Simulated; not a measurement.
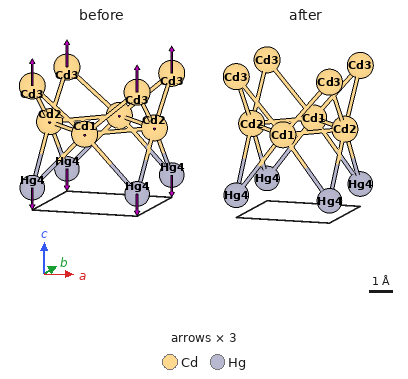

The structure of a free-standing layer of Cd3Hg (a generated structure, set up in P4mm) (coarse preliminary run) before (left) and after (right) a relaxation, at one scale. The purple arrows give the displacements (the part carried along by the change of the cell is left out), 3 times their true length.

Style: ball-and-stick. Shown: the cell of the calculation, outlined in the plane, without the vacuum, slightly off an axis.

These are results of DFT PBE, scalar-relativistic, plane waves, PAW, not measurements.

The input:
```yaml
crystal:
  lattice:
    - [4.8579107666, 0.0, 0.0]
    - [0.0, 4.8579107666, 0.0]
    - [0.0, 0.0, 30.8040980568]
  atoms:
    - { symbol: Cd, position: [0.5, 0.0, 0.272019675] }
    - { symbol: Cd, position: [1.0, 0.5, 0.272019675] }
    - { symbol: Cd, position: [0.0, 0.0, 0.3376301197] }
    - { symbol: Hg, position: [1.0, 1.0, 0.1899138631] }
  periodic: [true, true, false]
basis:
  ecutwfc: 420
kpoints:
  mp_grid: { grid: [4, 4, 1] }
hamiltonian:
  xc: pbe
scf:
  occupations: { method: gaussian, width: 0.1 }
  lower_state_search: "off"
output:
  forces: true
  stress: true
  eigenvalues: true
relax:
  adjacent_minimum: "off"
  f_tol: 0.04
  max_steps: 70
  cell: { stress_2d_tol: 0.16 }
```

Run as
```bash
dft run input.yaml --threads 1 --pin off --max-ram 2560MiB --backend cpu --events-out ev --progress --plain --runs-dir out
```

Q: Summarise the run.

A: Over 5 accepted moves (6 points after the start) the energy falls by 49.0 meV per atom. The largest force component goes from 0.048 to 0.0093 eV/Å. At 1 point the geometry stayed and the basis and grid were re-selected for the new cell (energy shift of 1.5 meV per atom at most each time). Cd3 moves most relative to the cell and the layer's centre: 0.42 Å along the normal (+c). By element the largest moves are Cd 0.42 Å, Hg 0.34 Å. In the plane the drawn cell goes a 4.858 → 4.320 Å (−11.1 %), b 4.858 → 4.320 Å (−11.1 %). Some distances before and after: Cd1–Cd2 3.435 → 3.054 Å, Cd1–Cd3 3.160 → 3.286 Å, Cd1–Hg4 3.507 → 3.559 Å. Bond angles that change, for instance: Cd3–Cd1–Cd3 100.5° → 82.2°, Cd1–Cd3–Cd2 65.9° → 55.4°, Cd2–Cd1–Cd3 122.9° → 117.7°. The program noted that it reset the height of the cell.

Timing: the PBE cell relaxation behind this (4 atoms in its input) needed 4.2 min on one thread of Intel Xeon at 2.5 GHz (Skylake/Cascade Lake), with a peak memory of 0.81 GiB. The host was shared, and the program was a development build.
